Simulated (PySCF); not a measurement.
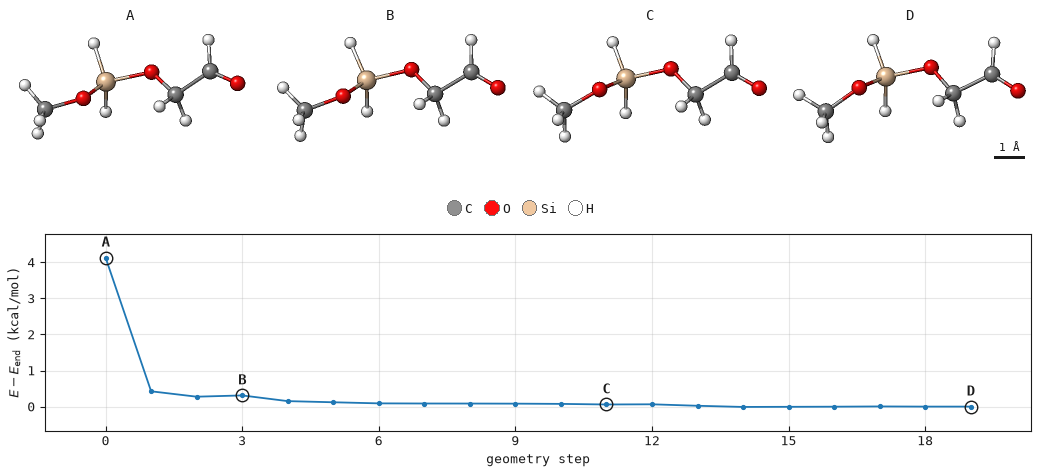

Frames of a relaxation of C$_{3}$H$_{8}$O$_{3}$Si, marked on the history of the run. A ball-and-stick model, seen from a free direction.

The start comes from GFN2-xTB. Its atoms were then displaced at random by about 0.01 Å.

These are results of PySCF, PBE0-D3(BJ)/def2-SVP geometry optimisation, gas phase, not measurements. 

### Describe the path.

The largest moves after the best rigid fit, 0.40 Å, are those of O and H atoms. By element the largest moves are H 0.40 Å, O 0.40 Å, Si 0.17 Å, C 0.13 Å. Some distances before and after: O–Si 1.610 → 1.654 Å, H–Si 1.441 → 1.484 Å, C–O 1.365 → 1.399 Å, C–H 1.087 → 1.104 Å. Among the angles between lasting bonds that change: O–Si–H 100.5° → 105.1°, Si–O–C 128.2° → 124.2°, O–C–H 109.6° → 112.6°. Among other motions, groups turn about O–Si by about 30°, C–O by about 20°. After 19 geometry steps the energy has fallen by 4.13 kcal/mol. From step 0 to 3: an O atom moves most (0.17 Å), energy −3.82 kcal/mol. From step 3 to 11: an O atom moves most (0.26 Å), energy −0.25 kcal/mol. From step 11 to 19: H atoms move most (0.24 Å), energy −0.06 kcal/mol.

| step | E − E(0), kcal/mol |
| --- | --- |
| 0 | 0.00 |
| 1 | -3.71 |
| 2 | -3.86 |
| 3 | -3.82 |
| 4 | -3.98 |
| 5 | -4.01 |
| 6 | -4.04 |
| 7 | -4.04 |
| 8 | -4.05 |
| 9 | -4.05 |
| 10 | -4.05 |
| 11 | -4.07 |
| 12 | -4.07 |
| 13 | -4.11 |
| 14 | -4.14 |
| 15 | -4.14 |
| 16 | -4.13 |
| 17 | -4.13 |
| 18 | -4.13 |
| 19 | -4.13 |

Timing: the PBE0-D3(BJ)/def2-SVP geometry optimisation behind this (15 atoms in its input) needed 1.7 min (wall time) on one thread of Intel Xeon 6975P-C, with a peak memory of 0.56 GiB. The host was shared with other jobs.
